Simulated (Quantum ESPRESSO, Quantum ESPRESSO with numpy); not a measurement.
# KLiH2 (invented, alpha-NaFeO2 type): polar coupling, polarons and model mobilities, part 2 of 2

Estimate the carrier mobilities of KLiH2 (invented, alpha-NaFeO2 type) from masses, dielectric constants, phonons and deformation potentials. The cell was relaxed beforehand at this level; its volume lies 10.8 % under that of the starting entry.

Quantum ESPRESSO 7.5; DFT LDA, scalar-relativistic, plane waves, GBRV ultrasoft pseudopotentials.

So far. Step 3 (Effective masses): The refined gap is 2.792 eV, 33 meV under the value on the ground-state mesh, which misses an extremum. Step 4 (Deformation potentials): One per cent more volume, by uniform scaling, moves the gap of 2.79 eV by +2 meV.

### Step 9. Models fed with these numbers

The masses and dielectric data now enter closed formulas: Feynman's polaron for polar coupling, and, with the potentials and the stiffness, relaxation times for acoustic, polar and impurity scattering.

This step: DFT LDA, scalar-relativistic, plane waves, GBRV ultrasoft pseudopotentials (Quantum ESPRESSO with numpy post-processing).

This step gave:

```yaml
electron_hydrogenic_level: 18.5 meV, effective-mass donor or acceptor, conductivity mass and static constant
electron_bohr_radius: 20.1 Å
hole_hydrogenic_level: 38.9 meV, effective-mass donor or acceptor, conductivity mass and static constant
hole_bohr_radius: 9.58 Å
wannier_exciton_binding: 352, 12.5 meV, with eps_inf and with eps_static
```

Parabolic valleys; elastic rates added, polar scattering with in-scattering (Rode's ladder). Electrons at 300 K, model:

```tsv
n = N_ionised (cm^-3)	mobility (cm²/Vs)	|S| (uV/K)	conductivity (S/cm)	power factor (uW/cm K²)
1.00e15	239	972	0.0382	0.0361
1.00e16	237	774	0.379	0.227
1.00e17	227	578	3.64	1.22
1.00e18	192	389	30.8	4.65
1.00e19	129	200	206	8.25
1.00e20	65.9	55	1060	3.2
```

Isotropic Froehlich model, one effective LO mode; binding, v, w, mass and radius near 0 K, while the mobility takes v and w at 300 K. Polarons, by row:

```tsv
carrier	Froehlich alpha	alpha hw (meV)	Feynman binding energy (meV)	v	w	model mass v²/w² (band masses)	radius (Å)	Hellwarth mobility at 300 K (cm²/Vs)
electron	1.84	197	203	3.17	2.69	1.39	14.9	74.8
hole	3.37	361	382	3.46	2.43	2.02	5.8	13
```

300 K, model. The mobility, electron, mobility by carriers:

```tsv
carriers (cm^-3)	mobility, electron, mobility (cm²/Vs)
1.0e15	239
1.0e16	237
1.0e17	227
1.0e18	192
1.0e19	129
1.0e20	65.9
```

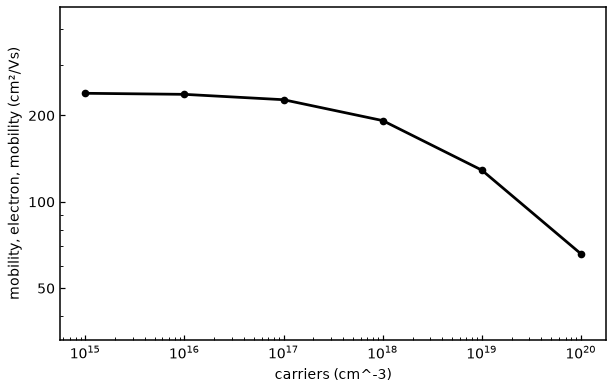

Mobility, electron, mobility against carriers.

Models at n = N_ionised = 1e16 cm^-3; no intervalley or optical deformation scattering. The electron mobility by temperature; values in cm²/Vs:

```tsv
temperature (K)	Hellwarth polaron	acoustic	polar optical	impurity	total
100	1.1e5	3450	1.6e6	28100	2510
150	2620	1880	26800	45800	1500
200	424	1220	3420	65200	815
300	74.8	664	407	1.1e5	237
400	32.9	431	130	1.6e5	95.6
500	20.5	309	62.9	2.1e5	50.7
700	12.1	186	26.5	3.2e5	22.9
```

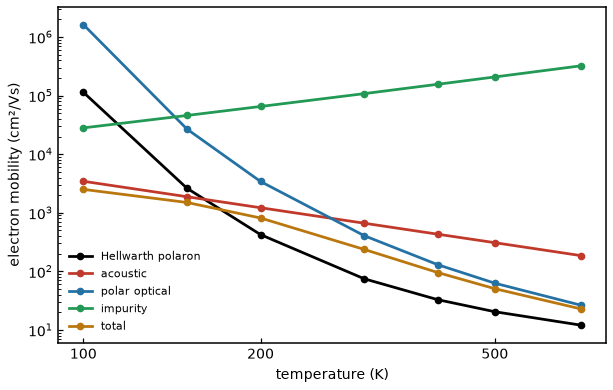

Electron mobility against temperature.

Models at n = N_ionised = 1e16 cm^-3; no intervalley or optical deformation scattering. Table of hole mobility, Hellwarth polaron by temperature:

```tsv
temperature (K)	hole mobility, Hellwarth polaron (cm²/Vs)
100	20000
150	457
200	74
300	13
400	5.67
500	3.53
700	2.13
```

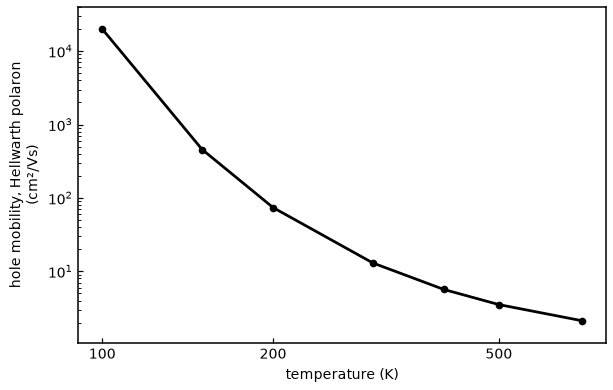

Hole mobility, Hellwarth polaron against temperature.

Formulas: α = (e²/4πε₀ħ)(1/ε∞ − 1/ε₀)√(m/2ħω) with the density-of-states mass of one valley; Feynman's variational v and w at temperature (Ōsaka), with Hellwarth's mobility on the conductivity mass; acoustic rate ∝ D² kT g(E)/C; Brooks–Herring impurities; elastic rates added at each energy, and the polar term solved with its in-scattering on Rode's ladder of energies E ± ħω; hydrogenic level 13.6 eV · m/ε₀² on the conductivity mass.

The models took:

| Quantity | Value |
| --- | --- |
| masses from | DFT LDA, scalar-relativistic, plane waves, GBRV ultrasoft pseudopotentials  |
| coupling from | DFT LDA, scalar-relativistic, plane waves, GBRV ultrasoft pseudopotentials  |
| ε∞ | 3.652  |
| ε static | 19.34  |
| LO energy | 107.3 meV, effective (Hellwarth-Biaggio B) |
| longitudinal modulus | 41.1 GPa |
| potential reference | deepest semicore band  |
| electron DOS mass | 0.541 m_e, one valley and band |
| electron conductivity mass | 0.509 m_e |
| electron valleys or bands | 1  |
| electron deformation potential | 4.32 eV (0.5 at least) |
| hole DOS mass | 1.81 m_e, one valley and band |
| hole conductivity mass | 1.07 m_e |
| hole valleys or bands | 3  |

### Step 10. Summary of results

| Quantity | Value |
| --- | --- |
| electron polaron | α = 1.84, binding 203 meV, Hellwarth mobility (polar modes) 74.8 cm²/Vs at 300 K |
| hole polaron | α = 3.37, binding 382 meV, Hellwarth mobility (polar modes) 13 cm²/Vs at 300 K |
| electron mobility, model, 300 K, 1e17 cm⁻³ | 227 cm²/Vs |
| electron hydrogenic level | 18.5 meV, effective-mass donor or acceptor, conductivity mass and static constant |
| electron bohr radius | 20.1 Å |
| hole hydrogenic level | 38.9 meV, effective-mass donor or acceptor, conductivity mass and static constant |
| hole bohr radius | 9.58 Å |
| Wannier exciton binding | 352, 12.5 meV, with eps_inf and with eps_static |

In words: Both carriers couple with intermediate strength, and form large polarons of raised mass. No relaxation-time mobility is given for the hole: its polar coupling is too strong for a scattering picture. The continuum model cannot tell whether a carrier traps itself on a few atoms, as holes do in many halides and oxides. Two models stand side by side: the polaron model dresses the carrier and counts polar modes alone, while the relaxation-time model keeps the bare mass and adds acoustic and impurity scattering, so their mobilities need not agree. Hellwarth's formula also reads low where kT is well under the phonon energy, by about 3kT/2ħω. For electrons at 300 K and 1e16 cm⁻³ the polar optical scattering limits the model's mobility. The pressure coefficient in the table follows from the strain along each axis, since pressure strains this cell unevenly. The masses differ strongly by direction, which one averaged mobility hides. These are closed-form models on parabolic, isotropic bands, good for trends. They leave out intervalley, optical deformation and piezoelectric scattering, so where polar coupling is weak the mobilities can be several times too high, for holes up to ten times. Semilocal functionals usually give gaps that are too small, and light masses that are too light along with them. The structure was built on a prototype and is not known to exist; its stability against other structures was not tested. Below cubic symmetry pressure strains the axes unequally, so the pressure coefficient is built from the potentials along the axes and differs from −a/B.

Wall times in the study that this comes from, which may hold more runs than are used here (LDA, KLiH2, 4 atoms, cutoff 45 Ry), on shared hosts:

| program | run | k-mesh | hardware | runs | wall time |
| --- | --- | --- | --- | --- | --- |
| Quantum ESPRESSO's pw.x | SCF | 9×9×9 | 4 MPI ranks of Arm Neoverse V2 | 1 | 28 s |
| Quantum ESPRESSO's pw.x | bands at fixed density | – | 4 MPI ranks of Arm Neoverse V2 | 1 | 67 s |
| Quantum ESPRESSO's ph.x | phonons by linear response | 9×9×9 | 4 MPI ranks of Arm Neoverse V2 | 1 | 9.2 min |
| Quantum ESPRESSO's dynmat.x | zone-centre modes, IR and Raman | 9×9×9 | 1 thread of Arm Neoverse V2 | 3 | 0.46 to 0.47 s each |

Each time is that of one step. Some steps read the files of earlier runs, which need not all be listed here.

[Launcher and loader lines and one remark on files are left out of these logs.]

[Logs are printed without paths, hosts, clocks, repeated set-up lines and the standing remarks that a program may print on its own settings, such as how far it seeks lower states.]

[Hosts, paths, dates, database ids (printed as entryN), source tags and the programs' standing remarks are cut or masked in the printed files.]
